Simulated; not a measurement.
## Simulated STM of Rh(111)-(2x1)-Si surface alloy

Aim: Tersoff-Hamann images and vacuum spectra of Rh(111)-(2x1)-Si surface alloy.

Calculated with an electronic-structure code; plane-wave DFT, PBE, built-in PAW, in the first sound run; inputs show where later runs differ.

### 1. Set-up

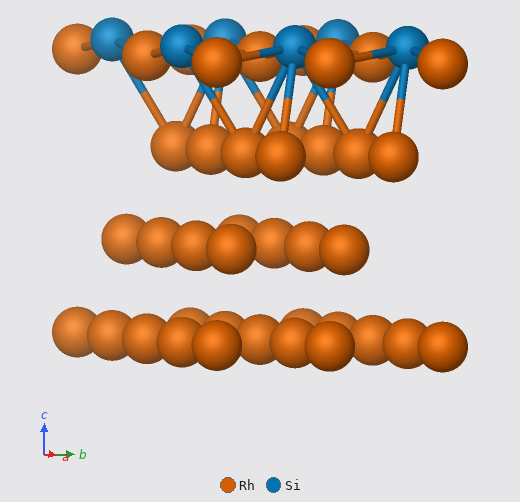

The starting structure, seen from the side, with the c axis up (rhodium orange, silicon blue). 2×2×1 cells are drawn. Some periodic images of atoms are drawn too.

The cell holds 8 atoms: 7 Rh and 1 Si. Cell: a = 5.374 Å, b = 2.687 Å, c = 23.882 Å, α = 90.0°, β = 90.0°, γ = 60.0°. Vacuum lies along c.

### 2. Relaxation

The structure is relaxed first, because levels and dipoles at a surface follow the positions of the outer atoms.

The input, input.yaml:

```yaml
crystal:
  lattice:
    - [5.374011537, 0.0, 0.0]
    - [1.3435028843, 2.3270152556, 0.0]
    - [0.0, 0.0, 23.8817930688]
  atoms:
    - { symbol: Rh, position: [0.0, 0.0, 0.3559196739] }
    - { symbol: Rh, position: [0.5, 0.0, 0.3559196739] }
    - { symbol: Rh, position: [0.16666667, 0.33333333, 0.4477859343] }
    - { symbol: Rh, position: [0.66666667, 0.33333333, 0.4477859343] }
    - { symbol: Rh, position: [0.33333333, 0.66666667, 0.5396521948] }
    - { symbol: Rh, position: [0.83333333, 0.66666667, 0.5396521948] }
    - { symbol: Rh, position: [0.0, 0.0, 0.6315184553] }
    - { symbol: Si, position: [0.5, 0.0, 0.6440803261] }
kpoints:
  mp_grid: { grid: [6, 12, 1] }
hamiltonian:
  xc: pbe
scf:
  occupations: { method: fermi_dirac, width: 0.1 }
  convergence: { dr2_threshold: 1.0e-08 }
efield:
  axis: 3
  dipole_correction: true
  ramp_position: 0.97
  ramp_width: 0.06
relax:
  f_tol: 0.015
  max_steps: 90
  constraints: [{ sites: [0, 1, 2, 3] }]
output:
  write_potential: true
  write_density: true
  volumetric_format: npy
```

Command:

```bash
$ dft run input.yaml --threads 2 --pin off --max-ram 3072MiB --backend cpu --events-out ev --progress --plain --runs-dir out
```

Numbers of over 12 decimals in the logs are rounded to 6 here.

The program printed:

```text
Engine: dft, aarch64-unknown-linux-gnu
Pseudopotentials: kind: paw
Pseudopotential: Rh, paw, valence charge 17, recommended cutoff 420 eV (normal), Rh.paw
Pseudopotential: Si, paw, valence charge 4, recommended cutoff 420 eV (normal), Si.paw
Functional definition: PBE
  parameter kappa = 0.804
  parameter beta = 0.066725
  exchange = pbe_x(kappa = kappa, mu = beta*pi^2/3)
  correlation = pbe_c(beta = beta)
Crystal: 8 atoms, lattice volume = 298.652 Å³
Basis set: ecut = 420 eV, 5837 PW (Γ), exchange–correlation on 72×36×320 points (8 copies of the dense FFT grid, shifted against one another)
Bands: 74, of which v1, the nominal top of the filled ones, is band 62 counted from 1 (61 counted from 0)
Symmetry: 2 space group operations
Space group: Pm (ITA 6), of the structure as read, at distance tolerance 6.7e-5 Å
k-points: 25 of 72 (time reversal used)
Non-local potential: Rh, projectors of the file, l = 0: 3, l = 1: 2, l = 2: 2, l = 3: 1
Non-local potential: Si, projectors of the file, l = 0: 2, l = 1: 2, l = 2: 2
PAW form: soft (Blöchl's): semilocal exchange-correlation on the pseudo side does not see the compensation charge
PAW one-centre angular grid: Rh, 590 points (default); XC on 64 Gauss nodes
PAW one-centre angular grid: Si, 110 points (default); XC on 64 Gauss nodes
Initial density: superposition of atomic densities (neutral atoms: chi_scale 0, normalization atom), corrected by the library's trained network
Initial wavefunctions: pseudopotential atomic-orbital guess
Functional: x = pbe(κ = 0.804, μ = 0.219515), c = pbe(β = 0.066725)
SCF iter   1: F=—  HF=-45454.269065 eV  |F-HF|=—  |Δ(HF+E_count)|=         —  Δρ=1.43e-2  dr2=9.23e0  ethr=1.77e-3  p=0.069 e·Å  D=4.19e-2 V/Å  ΔV_dip=-1.00 eV  dr2_dipole=4.09e0  V_vac-E_F(+/−)=4.11/5.11 eV  ⟨swp⟩=9.0  Hψ=8970  notcnv=0  defer=8
efield: sawtooth ramp at fractional position 0.9700 (set: `efield.ramp_position`, or a place that a band, a saddle search or an elastic batch's reference lends), width 0.0600; the density the first Hamiltonian is built on has a dipole p = 0.069 e·Å; the dipole correction subtracts the counter field D = 4.19e-2 V/Å, which shifts the + side's vacuum level by -1.00 eV against the − side's; the planar-averaged density in the ramp window peaks in size at 1.4e-5 e/Å³
preconditioner: auto → LDOS  [metal: Δε(μ)=0.012 eV  Ē_g=5.283 eV  σ=0.100 eV  W_gap=0.03  n_scr=52 (ndim 8)  ℏωp=17.6 eV  f_vac=0.567  D(μ)=10.89/eV (n_scr^D=70)  β→1.0]
SCF iter   2: F=—  HF=-45454.164444 eV  |F-HF|=—  |Δ(HF+E_count)|=   1.05e-1  Δρ=3.67e-3  dr2=8.10e-2  ethr=1.77e-3  p=0.029 e·Å  D=1.74e-2 V/Å  ΔV_dip=-0.41 eV  dr2_dipole=1.79e-2  V_vac-E_F(+/−)=4.73/5.14 eV  ⟨swp⟩=1.9  Hψ=2218  notcnv=0  defer=16
SCF iter   3: F=—  HF=-45454.167113 eV  |F-HF|=—  |Δ(HF+E_count)|=   2.67e-3  Δρ=2.01e-3  dr2=2.00e-2  ethr=6.59e-5  p=0.030 e·Å  D=1.82e-2 V/Å  ΔV_dip=-0.43 eV  dr2_dipole=1.84e-3  V_vac-E_F(+/−)=4.70/5.13 eV  ⟨swp⟩=2.3  Hψ=2988  notcnv=0  defer=18
SCF iter   4: F=—  HF=-45454.163117 eV  |F-HF|=—  |Δ(HF+E_count)|=   4.00e-3  Δρ=4.80e-4  dr2=1.94e-3  ethr=1.63e-5  p=0.028 e·Å  D=1.67e-2 V/Å  ΔV_dip=-0.40 eV  dr2_dipole=1.41e-4  V_vac-E_F(+/−)=4.73/5.13 eV  ⟨swp⟩=2.3  Hψ=3024  notcnv=0  defer=19
SCF iter   5: F=—  HF=-45454.163078 eV  |F-HF|=—  |Δ(HF+E_count)|=   3.93e-5  Δρ=2.34e-4  dr2=3.17e-4  ethr=1.58e-6  p=0.027 e·Å  D=1.62e-2 V/Å  ΔV_dip=-0.39 eV  dr2_dipole=1.18e-7  V_vac-E_F(+/−)=4.74/5.13 eV  ⟨swp⟩=2.9  Hψ=3043  notcnv=0  defer=19
SCF iter   6: F=—  HF=-45454.163134 eV  |F-HF|=—  |Δ(HF+E_count)|=   5.64e-5  Δρ=1.01e-4  dr2=6.42e-5  ethr=2.58e-7  p=0.026 e·Å  D=1.58e-2 V/Å  ΔV_dip=-0.38 eV  dr2_dipole=7.40e-7  V_vac-E_F(+/−)=4.74/5.12 eV  ⟨swp⟩=1.4  Hψ=2027  notcnv=0  defer=19
SCF iter   7: F=—  HF=-45454.163143 eV  |F-HF|=—  |Δ(HF+E_count)|=   8.88e-6  Δρ=3.46e-5  dr2=5.68e-6  ethr=5.22e-8  p=0.026 e·Å  D=1.56e-2 V/Å  ΔV_dip=-0.37 eV  dr2_dipole=2.68e-8  V_vac-E_F(+/−)=4.75/5.12 eV  ⟨swp⟩=1.9  Hψ=2190  notcnv=0  defer=19
SCF iter   8: F=—  HF=-45454.163510 eV  |F-HF|=—  |Δ(HF+E_count)|=   3.67e-4  Δρ=9.51e-6  dr2=5.53e-7  ethr=4.61e-9  p=0.026 e·Å  D=1.55e-2 V/Å  ΔV_dip=-0.37 eV  dr2_dipole=7.41e-8  V_vac-E_F(+/−)=4.75/5.12 eV  ⟨swp⟩=2.0  Hψ=2660  notcnv=0  defer=17
SCF iter   9: F=—  HF=-45454.163511 eV  |F-HF|=—  |Δ(HF+E_count)|=   6.59e-7  Δρ=2.55e-6  dr2=5.50e-8  ethr=4.49e-10  p=0.026 e·Å  D=1.55e-2 V/Å  ΔV_dip=-0.37 eV  dr2_dipole=1.18e-10  V_vac-E_F(+/−)=4.75/5.12 eV  ⟨swp⟩=2.1  Hψ=2753  notcnv=0  defer=17
SCF iter  10: F=-45454.163511 eV  HF=-45454.163511 eV  |F-HF|=1.71e-8  |Δ(HF+E_count)|=   7.84e-8  Δρ=8.77e-7  dr2=2.67e-9  ethr=8.13e-12  p=0.026 e·Å  D=1.55e-2 V/Å  ΔV_dip=-0.37 eV  dr2_dipole=4.16e-12  V_vac-E_F(+/−)=4.75/5.12 eV  ⟨swp⟩=10.2  Hψ=13928  notcnv=0
SCF 1 converged in 10 iterations: F = -45454.163511 eV  dr2 = 2.67e-9
  greatest PAW one-centre occupation: 1.000 electrons in one spin orbital (limit 2), on the Rh atom at site 3 (counted from 0), in its partial waves of l = 0
relax step   1: F+E_penalty+E_count = -45454.16351073 eV  Δ(F+E_penalty+E_count) = +0.000e0 eV  max|allowed force component| = 1.500e0 eV/Å  Δτ_max = 0.0000 Å  (10 SCF iters, accepted)
Initial density: handed on by an earlier stage of this run
Initial wavefunctions: those handed on with the density
iter 1 solved again at ethr=3.34e-4 eV; its pass at ethr=3.10e-3 eV (dr2=4.11e-1 eV) is discarded
SCF iter   1: F=—  HF=-45454.495941 eV  |F-HF|=—  |Δ(HF+E_count)|=         —  Δρ=6.09e-3  dr2=5.47e-1  ethr=3.34e-4  p=0.026 e·Å  D=1.55e-2 V/Å  ΔV_dip=-0.37 eV  dr2_dipole=1.79e-1  V_vac-E_F(+/−)=4.77/5.14 eV  ⟨swp⟩=2.0  Hψ=6532  notcnv=0  defer=17
efield: sawtooth ramp at fractional position 0.9700 (set: `efield.ramp_position`, or a place that a band, a saddle search or an elastic batch's reference lends), width 0.0600; the density the first Hamiltonian is built on has a dipole p = 0.026 e·Å; the dipole correction subtracts the counter field D = 1.55e-2 V/Å, which shifts the + side's vacuum level by -0.37 eV against the − side's; the planar-averaged density in the ramp window peaks in size at 4.8e-6 e/Å³
eigensolver tolerance schedule calibrated: the retry pair's looser diagonalisation under-reported the residual by θ = 0.25 (0.26/decade); ethr = c·dr2/N_el runs at the constant in force after the calibration composes with the one it found (an armed cap, an earlier calibration), c = 1.5e-2
preconditioner: auto → LDOS  [metal: Δε(μ)=0.001 eV  Ē_g=5.363 eV  σ=0.100 eV  W_gap=0.00  n_scr=52 (ndim 8)  ℏωp=17.6 eV  f_vac=0.571  D(μ)=11.04/eV (n_scr^D=70)  β→1.0]
[...]
SCF iter   7: F=—  HF=-45454.605906 eV  |F-HF|=—  |Δ(HF+E_count)|=   6.54e-6  Δρ=1.44e-5  dr2=1.20e-6  ethr=1.38e-8  p=0.020 e·Å  D=1.18e-2 V/Å  ΔV_dip=-0.28 eV  dr2_dipole=3.19e-8  V_vac-E_F(+/−)=4.86/5.14 eV  ⟨swp⟩=2.0  Hψ=2639  notcnv=0  defer=21
SCF iter   8: F=—  HF=-45454.606257 eV  |F-HF|=—  |Δ(HF+E_count)|=   3.51e-4  Δρ=5.50e-6  dr2=1.67e-7  ethr=9.72e-10  p=0.020 e·Å  D=1.18e-2 V/Å  ΔV_dip=-0.28 eV  dr2_dipole=2.00e-8  V_vac-E_F(+/−)=4.86/5.14 eV  ⟨swp⟩=2.6  Hψ=3121  notcnv=0  defer=22
SCF iter   9: F=—  HF=-45454.606257 eV  |F-HF|=—  |Δ(HF+E_count)|=   2.17e-7  Δρ=2.14e-6  dr2=3.41e-8  ethr=1.36e-10  p=0.020 e·Å  D=1.18e-2 V/Å  ΔV_dip=-0.28 eV  dr2_dipole=2.43e-9  V_vac-E_F(+/−)=4.86/5.14 eV  ⟨swp⟩=2.0  Hψ=2644  notcnv=0  defer=22
SCF iter  10: F=-45454.606257 eV  HF=-45454.606257 eV  |F-HF|=1.79e-8  |Δ(HF+E_count)|=   3.37e-8  Δρ=6.40e-7  dr2=2.93e-9  ethr=8.13e-12  p=0.020 e·Å  D=1.18e-2 V/Å  ΔV_dip=-0.28 eV  dr2_dipole=1.04e-10  V_vac-E_F(+/−)=4.86/5.14 eV  ⟨swp⟩=10.0  Hψ=13104  notcnv=0
SCF 3 converged in 10 iterations: F = -45454.606257 eV  dr2 = 2.93e-9
relax step   3: F+E_penalty+E_count = -45454.60625732 eV  Δ(F+E_penalty+E_count) = -1.276e-1 eV  max|allowed force component| = 4.131e-1 eV/Å  Δτ_max = 0.2000 Å  (10 SCF iters, accepted)
[...]
relax step   4: F+E_penalty+E_count = -45454.63162190 eV  Δ(F+E_penalty+E_count) = -2.536e-2 eV  max|allowed force component| = 3.723e-2 eV/Å  Δτ_max = 0.0510 Å  (9 SCF iters, accepted)
[...]
relax step   5: F+E_penalty+E_count = -45454.63177478 eV  Δ(F+E_penalty+E_count) = -1.529e-4 eV  max|allowed force component| = 1.690e-2 eV/Å  Δτ_max = 0.0098 Å  (7 SCF iters, accepted)
SCF iter   1: F=—  HF=-45454.631518 eV  |F-HF|=—  |Δ(HF+E_count)|=         —  Δρ=3.67e-4  dr2=1.90e-4  ethr=2.47e-6  p=0.020 e·Å  D=1.22e-2 V/Å  ΔV_dip=-0.29 eV  dr2_dipole=5.13e-6  V_vac-E_F(+/−)=4.86/5.15 eV  ⟨swp⟩=2.1  Hψ=3470  notcnv=0  defer=23
efield: sawtooth ramp at fractional position 0.9700 (set: `efield.ramp_position`, or a place that a band, a saddle search or an elastic batch's reference lends), width 0.0600; the density the first Hamiltonian is built on has a dipole p = 0.020 e·Å; the dipole correction subtracts the counter field D = 1.22e-2 V/Å, which shifts the + side's vacuum level by -0.29 eV against the − side's; the planar-averaged density in the ramp window peaks in size at 3.6e-6 e/Å³
preconditioner: auto → LDOS  [metal: Δε(μ)=0.009 eV  Ē_g=5.472 eV  σ=0.100 eV  W_gap=0.02  n_scr=52 (ndim 8)  ℏωp=17.6 eV  f_vac=0.576  D(μ)=10.93/eV (n_scr^D=70)  β→1.0]
SCF iter   2: F=—  HF=-45454.631500 eV  |F-HF|=—  |Δ(HF+E_count)|=   1.77e-5  Δρ=1.63e-4  dr2=1.26e-4  ethr=1.54e-7  p=0.020 e·Å  D=1.23e-2 V/Å  ΔV_dip=-0.29 eV  dr2_dipole=2.50e-7  V_vac-E_F(+/−)=4.86/5.15 eV  ⟨swp⟩=3.0  Hψ=4193  notcnv=0  defer=23
SCF iter   3: F=—  HF=-45454.631459 eV  |F-HF|=—  |Δ(HF+E_count)|=   4.10e-5  Δρ=5.15e-5  dr2=1.09e-5  ethr=1.03e-7  p=0.020 e·Å  D=1.22e-2 V/Å  ΔV_dip=-0.29 eV  dr2_dipole=1.14e-7  V_vac-E_F(+/−)=4.86/5.15 eV  ⟨swp⟩=2.1  Hψ=2708  notcnv=0  defer=23
SCF iter   4: F=—  HF=-45454.631860 eV  |F-HF|=—  |Δ(HF+E_count)|=   4.00e-4  Δρ=1.08e-5  dr2=3.35e-7  ethr=8.89e-9  p=0.020 e·Å  D=1.23e-2 V/Å  ΔV_dip=-0.29 eV  dr2_dipole=6.61e-9  V_vac-E_F(+/−)=4.86/5.15 eV  ⟨swp⟩=3.0  Hψ=3211  notcnv=0  defer=23
SCF iter   5: F=—  HF=-45454.631860 eV  |F-HF|=—  |Δ(HF+E_count)|=   2.37e-7  Δρ=4.57e-6  dr2=1.16e-7  ethr=2.73e-10  p=0.020 e·Å  D=1.22e-2 V/Å  ΔV_dip=-0.29 eV  dr2_dipole=1.06e-9  V_vac-E_F(+/−)=4.86/5.15 eV  ⟨swp⟩=2.9  Hψ=3534  notcnv=0  defer=23
SCF iter   6: F=-45454.631860 eV  HF=-45454.631860 eV  |F-HF|=3.80e-8  |Δ(HF+E_count)|=   1.61e-8  Δρ=1.50e-6  dr2=7.49e-9  ethr=8.13e-12  p=0.020 e·Å  D=1.22e-2 V/Å  ΔV_dip=-0.29 eV  dr2_dipole=1.92e-10  V_vac-E_F(+/−)=4.86/5.15 eV  ⟨swp⟩=9.0  Hψ=14806  notcnv=0
SCF 6 converged in 6 iterations: F = -45454.631860 eV  dr2 = 7.49e-9
relax step   6: F+E_penalty+E_count = -45454.63185994 eV  Δ(F+E_penalty+E_count) = -8.515e-5 eV  max|allowed force component| = 4.859e-3 eV/Å  Δτ_max = 0.0062 Å  (6 SCF iters, accepted)
NSCF: frozen V_eff on 25 k-points
the band table was solved once a step of the walk had ended and its energy, with any forces and stress, was formed, with the checks that follow a solve (9541 applications of the Hamiltonian). They found nothing against the state; the energy, forces and stress were not computed again (output.eigenvalues in the input reference)
WARN: The output density's exchange-correlation potential varies sharply where the density is thin. Do not read a vacuum level from v_tot or v_xc, or from such a field of the output density. On a cell that repeats whose density bears no net charge and no dipole along the vacuum's axis use v_es (v_loc + v_h of the components); under efield.dipole_correction with no amplitude use v_es + v_field, which holds any externa [...]
SCF converged after 6 iterations
Free energy (F): -45454.631860 eV
Harris-Foulkes:  -45454.631860 eV  (|F-HF|=3.80e-8)
Internal energy: -45454.264935 eV  (E = F + TS)
E sigma→0 (E₀):  -45454.448397 eV
Entropy (-TS):   -0.366925 eV (-45.866 meV/atom)
Fermi energy:    4.567966 eV
Dipole field:    D = 0.012264 V/Å  (p = 0.020241 e·Å, saw-weighted, corrected)
Work function:   Φ+ = 4.8616 eV   Φ− = 5.1544 eV
Levels:          The Fermi level and band energies are counted from a zero that moves with the ramp; work functions are not
--- Per-component energies (eV) ---
  E_band       = -2687.596943
  E_kinetic    = 4050.955813
  E_local      = -200565.749400  (includes V_loc(G=0)·N_el)
  E_nonlocal   = 2511.897252
  E_hartree    = 97604.890425
  E_xc         = -1604.781765
  E_vxc        = -1991.557197  (∫ρ·V_xc dr)
  E_paw        = -25623.138495  (= ΣΔE_a)
  E_vpaw       = -1903.646222  (= ΣTr[D̂ρ^β])
  E_aug_tail   = 0.006023  (compensation charges beyond the density's cutoff)
  E_efield     = 0.000124  (sawtooth field / dipole correction)
  E_vefield    = 0.728982  (∫n·V_field dr)
  E_ewald      = 78171.655088
  E_smearing   = -0.366925  (= −TS)
  E_closure    = -0.000000  (closes the sum)
  Σ components = -45454.631860   (vs F -45454.631860, Δ=0.00e0)
--- Forces (eV/Å), atoms counted from 1 ---
  atom   1  Rh     0.00351321    -0.00202835     0.08935742
  atom   2  Rh    -0.01518789     0.00876873     0.17414383
  atom   3  Rh     0.07526857    -0.04345633    -0.41716945
  atom   4  Rh    -0.06329104     0.03654110     0.15388660
  atom   5  Rh    -0.00228227     0.00131767    -0.00307883
  atom   6  Rh    -0.00373855     0.00215845     0.00201028
  atom   7  Rh     0.00485861    -0.00280512     0.00065801
  atom   8  Si     0.00083786    -0.00048374     0.00020457
  max |Σ_I F_I| component: 2.15e-5 eV/Å
--- Band table (eV; the first three rows and the last of 25) ---
  k-point 0: bands = [... 58 lower, 4.1706, 4.2305, 4.3853, 4.7991, 4.8806, 5.0069, 5.0976, 5.2066, ... 8 higher]
  k-point 1: bands = [... 58 lower, 4.0139, 4.2172, 4.2779, 4.4531, 4.5872, 4.8830, 4.9217, 4.9872, ... 8 higher]
  k-point 2: bands = [... 58 lower, 3.6353, 3.9266, 4.0805, 4.2009, 4.3820, 4.6268, 4.9229, 5.1586, ... 8 higher]
  k-point 24: bands = [... 58 lower, 4.2169, 4.6036, 4.9595, 4.9926, 5.2255, 5.3158, 6.2473, 7.4378, ... 8 higher]
--- Relaxed structure (6 steps of the walk, 6 accepted, 0 SCFs on fresh bases) ---
  F+E_penalty+E_count = -45454.63185994 eV   max|allowed force component| = 4.859e-3 eV/Å
  atoms:
    - { symbol: Rh, position: [0.0, 0.0, 0.3559196739] }
    - { symbol: Rh, position: [0.500000, 0, 0.3559196739] }
    - { symbol: Rh, position: [0.166667, 0.333333, 0.4477859343] }
    - { symbol: Rh, position: [0.66666667, 0.333333, 0.4477859343] }
    - { symbol: Rh, position: [0.335737, 0.664263, 0.542112] }
    - { symbol: Rh, position: [0.834960, 0.665040, 0.540723] }
    - { symbol: Rh, position: [0.00519539, -0.00519539, 0.633811] }
    - { symbol: Si, position: [0.497028, 0.00297248, 0.625716] }
```

Elapsed: 2.2 min, on 2 threads of Arm Neoverse V2, shared host; peak memory 0.76 GiB.

Relaxation path:

| step | energy less that of the first step (eV) | largest force component (eV/Å) |
| --- | --- | --- |
| 1 | 0.0000 | 1.5004 |
| 2 | -0.3152 | 1.0623 |
| 3 | -0.4427 | 0.4131 |
| 4 | -0.4681 | 0.0372 |
| 5 | -0.4683 | 0.0169 |
| 6 | -0.4683 | 0.0049 |

Forces are held to the 2 operations that the run works with; a distortion that breaks them can't arise in this run.

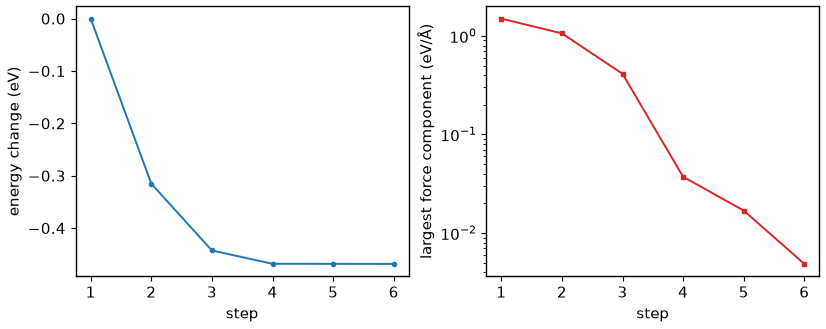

Energy and largest force along the relaxation.

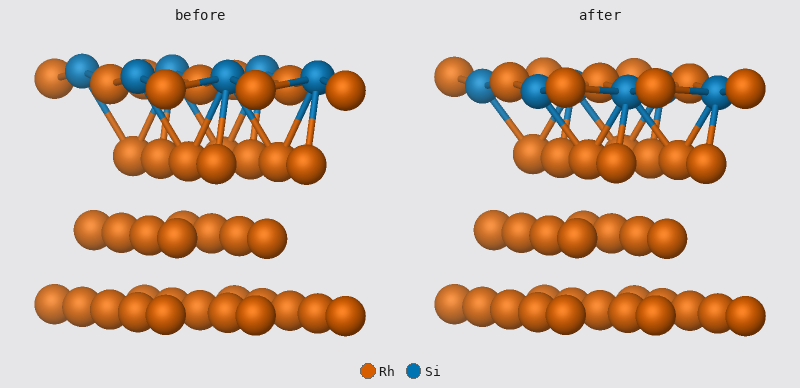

The structure before and after the relaxation, drawn at the same scale.

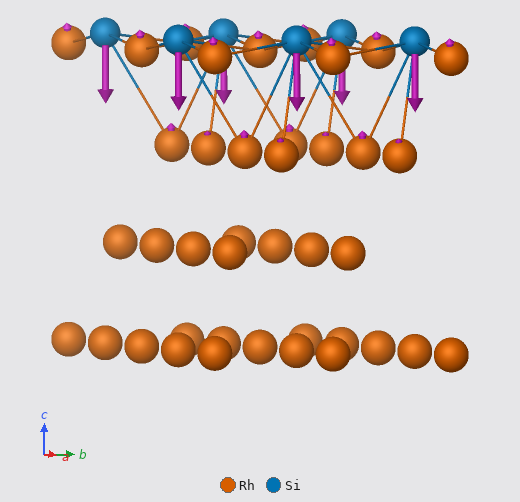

Displacements in the relaxation, exaggerated; the longest in the cell stands for 0.44 Å. 2×2×1 cells are drawn. Some periodic images of atoms are drawn too.

The atoms that moved most (Å):

| atom | dx | dy | dz | length |
| --- | --- | --- | --- | --- |
| Si8 | -0.012 | 0.007 | -0.439 | 0.439 |
| Rh7 | 0.021 | -0.012 | 0.055 | 0.060 |
| Rh5 | 0.010 | -0.006 | 0.059 | 0.060 |
| Rh6 | 0.007 | -0.004 | 0.026 | 0.027 |

Numbers from this step:

```yaml
energy_at_zero_smearing: -45454.4484 eV
work_function_upper_face: 4.862 eV
work_function_lower_face: 5.154 eV
dipole_along_the_normal: 0.02024 e·Å
step_between_the_vacuum_levels: -0.2929 eV
```

The relaxation took 6 steps and lowered the energy by 0.47 eV; the largest force on the free atoms ends at 0.0049 eV/Å.

The work function of the upper face is 4.86 eV.

(Continued in part 2 of 3.)

[Logs are printed without paths, hosts, clocks, repeated set-up lines and the standing remarks that a program may print on its own settings, such as how far it seeks lower states.]

[Hosts, paths, dates, database ids (printed as entryN), source tags and the programs' standing remarks are cut or masked in the printed files.]
